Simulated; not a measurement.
# CsAs: from a guess to a relaxed structure

Where does this trial cell of CsAs go when cell and atoms are let free?

Computed with an electronic-structure code (DFT PBE, scalar-relativistic, plane waves, PAW, unless a step's input says otherwise).

### Step 1. Starting point

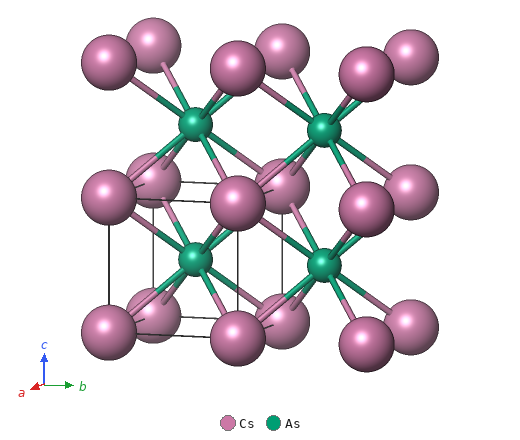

Start, viewed slightly off an axis; caesium pink, arsenic teal. 1×2×2 cells are drawn. Atoms on the faces are drawn again on the opposite ones.

Coordinates:

```
Cs As
1.0
     4.15053    0.00000    0.00000
     0.00000    4.15053    0.00000
     0.00000    0.00000    4.15053
Cs As
1 1
Direct
  0.00000 0.00000 0.00000
  0.50000 0.50000 0.50000
```

A structure generator made this guess: species swapped into a database cell of TaTc (Pm-3m, No. 221), with Cs on the Ta sites and As on the Tc sites. The dimensions are guesses.

### Step 2. The guess as it stands, on a coarse mesh

File input.yaml:

```yaml
crystal:
  lattice:
    - [4.15052521, 0.0, 0.0]
    - [0.0, 4.15052521, 0.0]
    - [0.0, 0.0, 4.15052521]
  atoms:
    - { symbol: Cs, position: [0.0, 0.0, 0.0] }
    - { symbol: As, position: [0.5, 0.5, 0.5] }
basis:
  ecutwfc: 420
kpoints:
  mp_grid: { grid: [4, 4, 4] }
hamiltonian:
  xc: pbe
scf:
  occupations: { method: gaussian, width: 0.1 }
  lower_state_search: "off"
output:
  forces: true
  stress: true
  eigenvalues: true
```

On the command line:

```console
$ dft run input.yaml --threads 1 --pin off --max-ram 2560MiB --backend cpu --events-out ev --progress --plain --runs-dir out
```

The program printed (excerpt; [...] marks lines left out):

```text
Warning: RAYON_NUM_THREADS=1 ignored (pool sized by the plan → 1); use --threads N
[...]
Pseudopotentials: kind: paw
Pseudopotential: Cs, paw, valence charge 9, recommended cutoff 420 eV (normal), Cs.paw
Pseudopotential: As, paw, valence charge 15, recommended cutoff 420 eV (normal), As.paw
Functional definition: PBE
[...]
Crystal: 2 atoms, lattice volume = 71.501 Å³
Basis set: ecut = 420 eV, 1365 PW (Γ), exchange–correlation on 60×60×60 points (8 copies of the dense FFT grid, shifted against one another)
Bands: 16, of which v1, the nominal top of the filled ones, is band 12 counted from 1 (11 counted from 0)
Symmetry: 48 space group operations
Space group: Pm-3m (ITA 221), of the structure as read, at distance tolerance 4.2e-5 Å
k-points: 10 of 64
[...]
SCF iter   1: F=—  HF=-10526.304278 eV  |F-HF|=—  |Δ(HF+E_count)|=         —  Δρ=1.13e-3  dr2=1.35e-3  ethr=1.77e-3  ⟨swp⟩=6.0  Hψ=863  notcnv=0
[...]
SCF iter   6: F=-10526.304468 eV  HF=-10526.304468 eV  |F-HF|=9.92e-9  |Δ(HF+E_count)|=   4.95e-7  Δρ=4.44e-6  dr2=1.00e-8  ethr=4.17e-10  ⟨swp⟩=3.9  Hψ=679  notcnv=0
[...]
SCF converged after 6 iterations
Free energy (F): -10526.304468 eV
[...]
E sigma→0 (E₀):  -10526.297061 eV
Entropy (-TS):   -0.014814 eV (-7.407 meV/atom)
Fermi energy:    6.306585 eV
[...]
--- Forces (eV/Å), atoms counted from 1 ---
  atom   1  Cs    -0.00000000     0.00000000     0.00000000
  atom   2  As     0.00000000    -0.00000000    -0.00000000
[...]
--- Stress (GPa, compression-positive) ---
        1.777607       0.000000       0.000000
        0.000000       1.777607       0.000000
        0.000000       0.000000       1.777607
  P = ⅓ Tr σ = 1.7776 GPa (17.776 kbar)
--- Band table (eV; the first three rows and the last of 10) ---
  k-point 0: bands = ["-28.6106", "-28.6106", "-28.6106", "-28.6073", "-28.6073", "-14.7554", "-3.3121", "-1.3356", "-1.3356", "-1.3356", "7.1011", "7.1011", "7.1011", "9.2462", "9.2462", "10.6851"]
[...]
```

It took 0.61 s on 1 thread of Intel Xeon 6975P-C (Granite Rapids), shared host; peak memory 0.37 GiB.

From the probe: pressure 1.8 GPa, largest force 0.00 eV/Å, gap on this mesh none (metal). The relaxation goes to the converged mesh at once.

### Step 3. Relaxation on the finer mesh

Changes to input.yaml since step 2:

```diff
@@ -11,3 +11,3 @@
 kpoints:
-  mp_grid: { grid: [4, 4, 4] }
+  mp_grid: { grid: [14, 14, 14] }
 hamiltonian:
@@ -16,3 +16,2 @@
   occupations: { method: gaussian, width: 0.1 }
-  lower_state_search: "off"
 output:
@@ -21 +20,6 @@
   eigenvalues: true
+relax:
+  adjacent_minimum: "off"
+  f_tol: 0.01
+  max_steps: 80
+  cell: { stress_tol: 0.05 }
```

On the command line:

```console
$ dft run input.yaml --threads 1 --pin off --max-ram 2560MiB --backend cpu --events-out ev --progress --plain --runs-dir out
```

The program printed:

```text
Warning: RAYON_NUM_THREADS=1 ignored (pool sized by the plan → 1); use --threads N
Engine: dft, x86_64-unknown-linux-gnu
[... 4 set-up lines as earlier in the session ...]
  parameter kappa = 0.804
  parameter beta = 0.06672455060314922
  exchange = pbe_x(kappa = kappa, mu = beta*pi^2/3)
  correlation = pbe_c(beta = beta)
Crystal: 2 atoms, lattice volume = 71.501 Å³
Basis set: ecut = 420 eV, 1365 PW (Γ), exchange–correlation on 60×60×60 points (8 copies of the dense FFT grid, shifted against one another)
Bands: 16, of which v1, the nominal top of the filled ones, is band 12 counted from 1 (11 counted from 0)
[... 2 set-up lines as earlier in the session ...]
k-points: 120 of 2744
Non-local potential: Cs, projectors of the file, l = 0: 3, l = 1: 2, l = 2: 2, l = 3: 2
Non-local potential: As, projectors of the file, l = 0: 2, l = 1: 2, l = 2: 3, l = 3: 1
PAW form: soft (Blöchl's): semilocal exchange-correlation on the pseudo side does not see the compensation charge
PAW one-centre angular grid: Cs, 194 points (default); XC on 64 Gauss nodes
PAW one-centre angular grid: As, 590 points (default); XC on 64 Gauss nodes
Initial density: superposition of atomic densities (neutral atoms: chi_scale 0, normalization atom), corrected by the library's trained network
Initial wavefunctions: pseudopotential atomic-orbital guess
Functional: x = pbe(κ = 0.804, μ = 0.2195149727645171), c = pbe(β = 0.06672455060314922)
SCF iter   1: F=—  HF=-10526.267956 eV  |F-HF|=—  |Δ(HF+E_count)|=         —  Δρ=1.08e-3  dr2=1.05e-3  ethr=1.77e-3  ⟨swp⟩=5.7  Hψ=10068  notcnv=0
preconditioner: auto → Kerker (q_TF=auto, 2.274 Å⁻¹)  [metal: Δε(μ)=0.010 eV  Ē_g=9.870 eV  σ=0.100 eV  W_gap=0.05  n_scr=18 (ndim 8)  ℏωp=15.2 eV  f_vac=0.000  D(μ)=2.10/eV (n_scr^D=18)]
SCF iter   2: F=—  HF=-10526.268182 eV  |F-HF|=—  |Δ(HF+E_count)|=   2.26e-4  Δρ=5.95e-4  dr2=4.46e-4  ethr=4.39e-6  ⟨swp⟩=2.1  Hψ=3612  notcnv=0
SCF iter   3: F=—  HF=-10526.268229 eV  |F-HF|=—  |Δ(HF+E_count)|=   4.66e-5  Δρ=2.96e-4  dr2=1.48e-4  ethr=1.86e-6  ⟨swp⟩=2.5  Hψ=2839  notcnv=0
SCF iter   4: F=—  HF=-10526.268224 eV  |F-HF|=—  |Δ(HF+E_count)|=   4.92e-6  Δρ=1.21e-4  dr2=1.49e-5  ethr=6.16e-7  ⟨swp⟩=3.0  Hψ=3474  notcnv=0
SCF iter   5: F=—  HF=-10526.268233 eV  |F-HF|=—  |Δ(HF+E_count)|=   9.15e-6  Δρ=6.78e-5  dr2=3.40e-6  ethr=6.21e-8  ⟨swp⟩=2.0  Hψ=3347  notcnv=0
SCF iter   6: F=—  HF=-10526.268234 eV  |F-HF|=—  |Δ(HF+E_count)|=   6.49e-7  Δρ=1.19e-5  dr2=1.67e-7  ethr=1.42e-8  ⟨swp⟩=2.9  Hψ=3557  notcnv=0
SCF iter   7: F=-10526.268234 eV  HF=-10526.268234 eV  |F-HF|=1.08e-8  |Δ(HF+E_count)|=   1.81e-8  Δρ=3.71e-6  dr2=1.67e-8  ethr=4.17e-10  ⟨swp⟩=4.9  Hψ=7416  notcnv=0
SCF 1 converged in 7 iterations: F = -10526.268234 eV  dr2 = 1.67e-8
relax step   1: F+E_penalty+E_count = -10526.26823390 eV  Δ(F+E_penalty+E_count) = +0.000e0 eV  max|allowed force component| = 5.259e-31 eV/Å  Δτ_max = 0.0000 Å  P = +1.843 GPa  Ω = 71.501 Å³  (7 SCF iters, dr2 threshold 1.00e-7 eV, accepted)
Crystal: 2 atoms, lattice volume = 74.937 Å³
Basis set: ecut = 420 eV, 1419 PW (Γ), exchange–correlation on 60×60×60 points (8 copies of the dense FFT grid, shifted against one another)
Initial density: handed on by an earlier stage of this run
Initial wavefunctions: those handed on with the density
iter 1 solved again at ethr=6.28e-6 eV; its pass at ethr=3.10e-3 eV (dr2=1.51e-3 eV) is discarded
SCF iter   1: F=—  HF=-10526.297692 eV  |F-HF|=—  |Δ(HF+E_count)|=         —  Δρ=1.06e-3  dr2=1.58e-3  ethr=6.28e-6  ⟨swp⟩=2.0  Hψ=12513  notcnv=0
preconditioner: auto → Kerker (q_TF=auto, 2.257 Å⁻¹)  [metal: Δε(μ)=0.011 eV  Ē_g=9.784 eV  σ=0.100 eV  W_gap=0.06  n_scr=18 (ndim 8)  ℏωp=14.9 eV  f_vac=0.000  D(μ)=2.19/eV (n_scr^D=18)]
SCF iter   2: F=—  HF=-10526.297321 eV  |F-HF|=—  |Δ(HF+E_count)|=   3.72e-4  Δρ=6.02e-4  dr2=5.60e-4  ethr=6.28e-6  ⟨swp⟩=1.9  Hψ=2134  notcnv=0
SCF iter   3: F=—  HF=-10526.297121 eV  |F-HF|=—  |Δ(HF+E_count)|=   2.00e-4  Δρ=1.64e-4  dr2=3.75e-5  ethr=2.33e-6  ⟨swp⟩=2.0  Hψ=3342  notcnv=0
SCF iter   4: F=—  HF=-10526.297111 eV  |F-HF|=—  |Δ(HF+E_count)|=   9.78e-6  Δρ=8.55e-5  dr2=3.86e-6  ethr=1.56e-7  ⟨swp⟩=2.0  Hψ=3364  notcnv=0
SCF iter   5: F=—  HF=-10526.297111 eV  |F-HF|=—  |Δ(HF+E_count)|=   3.74e-7  Δρ=1.73e-5  dr2=3.46e-7  ethr=1.61e-8  ⟨swp⟩=2.0  Hψ=3337  notcnv=0
SCF iter   6: F=-10526.297111 eV  HF=-10526.297111 eV  |F-HF|=5.44e-9  |Δ(HF+E_count)|=   1.31e-7  Δρ=5.72e-6  dr2=4.00e-8  ethr=8.33e-10  ⟨swp⟩=5.6  Hψ=9210  notcnv=0
SCF 2 converged in 6 iterations: F = -10526.297111 eV  dr2 = 4.00e-8
relax step   2: F+E_penalty+E_count = -10526.29711107 eV  Δ(F+E_penalty+E_count) = -2.888e-2 eV  max|allowed force component| = 8.217e-31 eV/Å  Δτ_max = 0.0000 Å  P = +0.900 GPa  Ω = 74.937 Å³  energy of the carried Pulay correction = -1.338e-4 eV  (6 SCF iters, dr2 threshold 2.00e-7 eV, accepted)
Crystal: 2 atoms, lattice volume = 78.538 Å³
Basis set: ecut = 420 eV, 1551 PW (Γ), exchange–correlation on 60×60×60 points (8 copies of the dense FFT grid, shifted against one another)
iter 1 solved again at ethr=7.62e-6 eV; its pass at ethr=3.10e-3 eV (dr2=1.83e-3 eV) is discarded
SCF iter   1: F=—  HF=-10526.308814 eV  |F-HF|=—  |Δ(HF+E_count)|=         —  Δρ=1.09e-3  dr2=1.90e-3  ethr=7.62e-6  ⟨swp⟩=2.0  Hψ=13200  notcnv=0
preconditioner: auto → Kerker (q_TF=auto, 2.239 Å⁻¹)  [metal: Δε(μ)=0.028 eV  Ē_g=9.708 eV  σ=0.100 eV  W_gap=0.16  n_scr=18 (ndim 8)  ℏωp=14.5 eV  f_vac=0.000  D(μ)=2.27/eV (n_scr^D=18)]
SCF iter   2: F=—  HF=-10526.308371 eV  |F-HF|=—  |Δ(HF+E_count)|=   4.43e-4  Δρ=6.17e-4  dr2=6.84e-4  ethr=7.62e-6  ⟨swp⟩=1.8  Hψ=2124  notcnv=0
SCF iter   3: F=—  HF=-10526.308129 eV  |F-HF|=—  |Δ(HF+E_count)|=   2.42e-4  Δρ=1.73e-4  dr2=4.56e-5  ethr=2.85e-6  ⟨swp⟩=2.0  Hψ=3342  notcnv=0
SCF iter   4: F=—  HF=-10526.308120 eV  |F-HF|=—  |Δ(HF+E_count)|=   8.44e-6  Δρ=9.90e-5  dr2=6.76e-6  ethr=1.90e-7  ⟨swp⟩=2.0  Hψ=3357  notcnv=0
SCF iter   5: F=—  HF=-10526.308121 eV  |F-HF|=—  |Δ(HF+E_count)|=   1.80e-7  Δρ=2.29e-5  dr2=5.49e-7  ethr=2.81e-8  ⟨swp⟩=2.0  Hψ=3351  notcnv=0
SCF iter   6: F=-10526.308120 eV  HF=-10526.308120 eV  |F-HF|=1.67e-8  |Δ(HF+E_count)|=   2.15e-7  Δρ=6.69e-6  dr2=5.72e-8  ethr=8.33e-10  ⟨swp⟩=6.5  Hψ=9639  notcnv=0
SCF 3 converged in 6 iterations: F = -10526.308120 eV  dr2 = 5.72e-8
relax step   3: F+E_penalty+E_count = -10526.30812036 eV  Δ(F+E_penalty+E_count) = -1.101e-2 eV  max|allowed force component| = 2.383e-31 eV/Å  Δτ_max = 0.0000 Å  P = +0.123 GPa  Ω = 78.538 Å³  energy of the carried Pulay correction = -2.675e-4 eV  (6 SCF iters, dr2 threshold 2.00e-7 eV, accepted)
Crystal: 2 atoms, lattice volume = 79.177 Å³
iter 1 solved again at ethr=2.36e-7 eV; its pass at ethr=3.10e-3 eV (dr2=5.67e-5 eV) is discarded
SCF iter   1: F=—  HF=-10526.308344 eV  |F-HF|=—  |Δ(HF+E_count)|=         —  Δρ=1.88e-4  dr2=5.96e-5  ethr=2.36e-7  ⟨swp⟩=2.5  Hψ=12125  notcnv=0
preconditioner: auto → Kerker (q_TF=auto, 2.236 Å⁻¹)  [metal: Δε(μ)=0.022 eV  Ē_g=9.692 eV  σ=0.100 eV  W_gap=0.12  n_scr=18 (ndim 8)  ℏωp=14.5 eV  f_vac=0.000  D(μ)=2.26/eV (n_scr^D=18)]
SCF iter   2: F=—  HF=-10526.308357 eV  |F-HF|=—  |Δ(HF+E_count)|=   1.28e-5  Δρ=1.05e-4  dr2=2.12e-5  ethr=2.36e-7  ⟨swp⟩=1.9  Hψ=2143  notcnv=0
SCF iter   3: F=—  HF=-10526.308350 eV  |F-HF|=—  |Δ(HF+E_count)|=   6.80e-6  Δρ=3.40e-5  dr2=1.93e-6  ethr=8.84e-8  ⟨swp⟩=2.0  Hψ=3339  notcnv=0
SCF iter   4: F=—  HF=-10526.308349 eV  |F-HF|=—  |Δ(HF+E_count)|=   1.56e-6  Δρ=1.91e-5  dr2=2.90e-7  ethr=8.06e-9  ⟨swp⟩=2.0  Hψ=3366  notcnv=0
SCF iter   5: F=—  HF=-10526.308349 eV  |F-HF|=—  |Δ(HF+E_count)|=  2.49e-10  Δρ=5.15e-6  dr2=2.16e-8  ethr=1.58e-10  ⟨swp⟩=3.2  Hψ=8794  notcnv=0
SCF iter   6: F=-10526.308349 eV  HF=-10526.308349 eV  |F-HF|=4.77e-10  |Δ(HF+E_count)|=   2.60e-8  Δρ=1.26e-6  dr2=2.04e-9  ethr=9.00e-11  ⟨swp⟩=4.1  Hψ=6850  notcnv=0
SCF 4 converged in 6 iterations: F = -10526.308349 eV  dr2 = 2.04e-9
relax step   4: F+E_penalty+E_count = -10526.30834872 eV  Δ(F+E_penalty+E_count) = -2.284e-4 eV  max|allowed force component| = 9.039e-32 eV/Å  Δτ_max = 0.0000 Å  P = +0.004 GPa  Ω = 79.177 Å³  energy of the carried Pulay correction = -2.906e-4 eV  (6 SCF iters, dr2 threshold 3.79e-8 eV, accepted)
Initial wavefunctions: pseudopotential atomic-orbital guess (no wavefunctions were taken with the density)
iter 1 solved again at ethr=5.84e-7 eV; its pass at ethr=3.10e-3 eV (dr2=1.40e-4 eV) is discarded
SCF iter   1: F=—  HF=-10526.308684 eV  |F-HF|=—  |Δ(HF+E_count)|=         —  Δρ=5.79e-5  dr2=2.58e-7  ethr=5.84e-7  ⟨swp⟩=2.4  Hψ=14472  notcnv=0
eigensolver tolerance schedule: the retry pair's looser diagonalisation over-reported the residual by 542.82 of it (diagonalisation noise at 0.11 of the residual, at the tolerance the schedule requests for it); recorded, not acted on — ethr = c·dr2/N_el stays at c = 1.0e-1
preconditioner: auto → Kerker (q_TF=auto, 2.236 Å⁻¹)  [metal: Δε(μ)=0.022 eV  Ē_g=9.691 eV  σ=0.100 eV  W_gap=0.12  n_scr=18 (ndim 8)  ℏωp=14.5 eV  f_vac=0.000  D(μ)=2.26/eV (n_scr^D=18)]
SCF iter   2: F=—  HF=-10526.308730 eV  |F-HF|=—  |Δ(HF+E_count)|=   4.57e-5  Δρ=3.28e-5  dr2=1.56e-7  ethr=1.07e-9  ⟨swp⟩=2.1  Hψ=3379  notcnv=0
SCF iter   3: F=—  HF=-10526.308735 eV  |F-HF|=—  |Δ(HF+E_count)|=   5.75e-6  Δρ=1.24e-5  dr2=2.60e-8  ethr=6.50e-10  ⟨swp⟩=2.0  Hψ=2629  notcnv=0
SCF iter   4: F=—  HF=-10526.308736 eV  |F-HF|=—  |Δ(HF+E_count)|=   7.11e-7  Δρ=1.22e-6  dr2=4.62e-10  ethr=1.08e-10  ⟨swp⟩=3.0  Hψ=3471  notcnv=0
SCF iter   5: F=—  HF=-10526.308736 eV  |F-HF|=—  |Δ(HF+E_count)|=   6.25e-9  Δρ=1.55e-7  dr2=3.10e-11  ethr=1.93e-12  ⟨swp⟩=2.0  Hψ=3336  notcnv=0
SCF iter   6: F=-10526.308736 eV  HF=-10526.308736 eV  |F-HF|=7.28e-12  |Δ(HF+E_count)|=  1.64e-11  Δρ=5.23e-8  dr2=3.94e-12  ethr=1.00e-12  ⟨swp⟩=5.3  Hψ=7754  notcnv=0
SCF 5 converged in 6 iterations: F = -10526.308736 eV  dr2 = 3.94e-12
relax step   5: F+E_penalty+E_count = -10526.30873609 eV  Δ(F+E_penalty+E_count) = -3.874e-4 eV  max|allowed force component| = 1.150e-31 eV/Å  Δτ_max = 0.0000 Å  P = +0.010 GPa  Ω = 79.177 Å³  stress off target by 9.98e-3 GPa  SCF on the basis re-selected at this cell (its energy is not comparable with the rows above)  (6 SCF iters)
basis re-selected at this cell: Δ(F+E_penalty+E_count) = -3.874e-4 eV, ΔP = +0.006 GPa vs the last step (what re-selecting the basis moved, of the pressure what is left beyond the Pulay correction that the steps carried, after the strain that the cell walked since its last selection, with what the two solves' SCF thresholds leave and, on support functions, any second-order correction that the steps lacked; it is no measure of the basis error at this ecutwfc). This SCF's stress stands 9.98e-3 GPa from its target on what of the cell is left free (relax.cell.stress_tol is 5.00e-2 GPa) and its largest allowed force component is 1.15e-31 eV/Å (relax.f_tol is 1.00e-2 eV/Å): within both
SCF converged after 6 iterations
Free energy (F): -10526.308736 eV
Harris-Foulkes:  -10526.308736 eV  (|F-HF|=7.28e-12)
Internal energy: -10526.297444 eV  (E = F + TS)
E sigma→0 (E₀):  -10526.303090 eV
Entropy (-TS):   -0.011292 eV (-5.646 meV/atom)
Fermi energy:    5.374905 eV
--- Per-component energies (eV) ---
  E_band       = -332.337757
  E_kinetic    = 244.031025
  E_local      = -2370.434380  (includes V_loc(G=0)·N_el)
  E_nonlocal   = -640.990632
  E_hartree    = 1213.184636
  E_xc         = -252.226775
  E_vxc        = -203.888021  (∫ρ·V_xc dr)
  E_paw        = -6901.087875  (= ΣΔE_a)
  E_vpaw       = 212.574940  (= ΣTr[D̂ρ^β])
  E_aug_tail   = 0.000006  (compensation charges beyond the density's cutoff)
  E_ewald      = -1818.773450
  E_smearing   = -0.011292  (= −TS)
  E_closure    = -0.000000  (closes the sum)
  Σ components = -10526.308736   (vs F -10526.308736, Δ=0.00e0)
--- Forces (eV/Å), atoms counted from 1 ---
  atom   1  Cs     0.00000000    -0.00000000     0.00000000
  atom   2  As    -0.00000000     0.00000000    -0.00000000
  max |Σ_I F_I| component: 1.64e-31 eV/Å
--- Stress (GPa, compression-positive) ---
        0.009977       0.000000      -0.000000
        0.000000       0.009977       0.000000
        0.000000       0.000000       0.009977
  P = ⅓ Tr σ = 0.0100 GPa (0.100 kbar)
--- Band table (eV; the first three rows and the last of 120) ---
  k-point 0: bands = ["-29.5809", "-29.5809", "-29.5809", "-29.5781", "-29.5781", "-15.8020", "-4.1642", "-2.4359", "-2.4359", "-2.4359", "5.9693", "5.9693", "5.9693", "8.4117", "8.4117", "9.0833"]
  k-point 1: bands = ["-29.5809", "-29.5809", "-29.5809", "-29.5781", "-29.5781", "-15.7994", "-4.1850", "-2.4309", "-2.4309", "-2.4275", "5.7674", "5.9520", "5.9520", "8.4463", "8.5751", "9.2767"]
  k-point 2: bands = ["-29.5809", "-29.5809", "-29.5809", "-29.5781", "-29.5780", "-15.7922", "-4.2436", "-2.4166", "-2.4166", "-2.4015", "5.3117", "5.9031", "5.9031", "8.5492", "8.9781", "9.7795"]
  k-point 119: bands = ["-29.5810", "-29.5810", "-29.5810", "-29.5775", "-29.5775", "-15.6567", "-3.6113", "-2.8652", "-2.8652", "-2.8652", "3.9252", "3.9252", "3.9252", "12.6076", "12.6076", "12.6076"]
--- Relaxed structure (4 steps of the walk, 4 accepted, 1 SCFs on fresh bases) ---
  F+E_penalty+E_count = -10526.30873609 eV   max|allowed force component| = 1.150e-31 eV/Å   (the final SCF, on the basis selected at the relaxed cell)
  cell:  # Å, volume = 79.1774 Å³
    - [4.294050505726973, 5.055566104016494e-34, 1.6049416203226962e-34]
    - [-8.024708101613482e-36, 4.294050505726973, -1.2839532962581572e-34]
    - [-6.098778157226247e-34, 2.5679065925163143e-34, 4.294050505726973]
  atoms:
    - { symbol: Cs, position: [4.350194810320147e-36, 8.700389620629743e-36, -1.93341991569628e-36] }
    - { symbol: As, position: [0.5, 0.5, 0.5] }
```

Run time: 22 s. Hardware: 1 thread of Intel Xeon 6975P-C (Granite Rapids), shared host; peak memory 0.51 GiB.

Relaxation path:

```
step  energy from step 1 (eV/cell)  largest force component (eV/Å)  pressure (GPa)  volume (Å³)
   1                        0.0000                          0.0000            1.84        71.50
   2                       -0.0289                          0.0000            0.90        74.94
   3                       -0.0399                          0.0000            0.12        78.54
   4                       -0.0401                          0.0000            0.00        79.18
   5                       -0.0405                          0.0000            0.01        79.18
```

Step 1 is the start. Step 5 repeats the geometry before it on a plane-wave basis chosen anew for that cell, so its energy need not be comparable with the rows above.

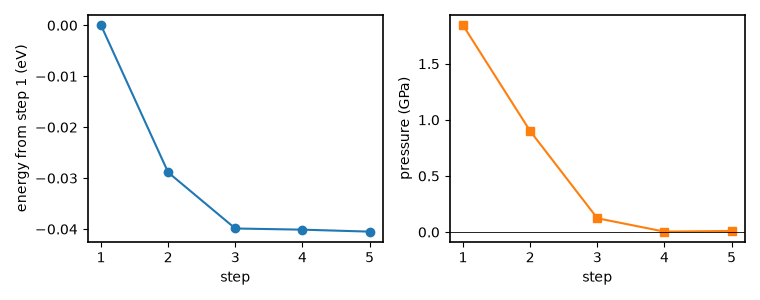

Energy and pressure along the relaxation.

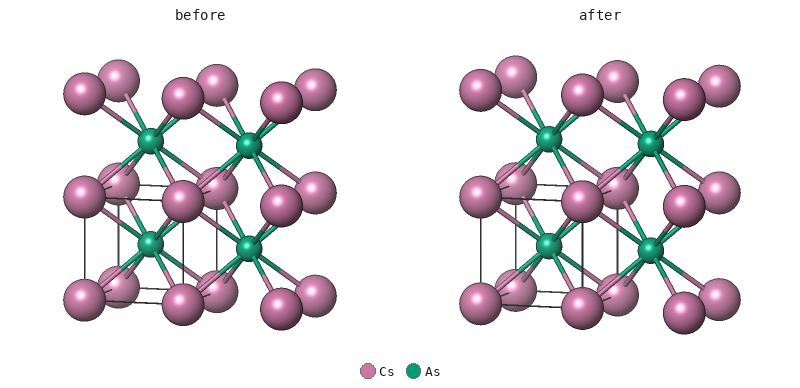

The structure before (left) and after (right) the relaxation, drawn at the same scale.

|  | before | after | change |
| --- | --- | --- | --- |
| a (Å) | 4.151 | 4.294 | +3.5 % |
| b (Å) | 4.151 | 4.294 | +3.5 % |
| c (Å) | 4.151 | 4.294 | +3.5 % |
| volume (Å³/atom) | 35.75 | 39.59 | +10.7 % |
| shortest distance (Å) | 3.594 | 3.719 | +3.5 % |
| space group (0.01 Å) | Pm-3m | Pm-3m | same |

Forces and stress were held to the start's 48 operations: a distortion of lower symmetry was not tested.

(Part 1 of 2 ends here.)
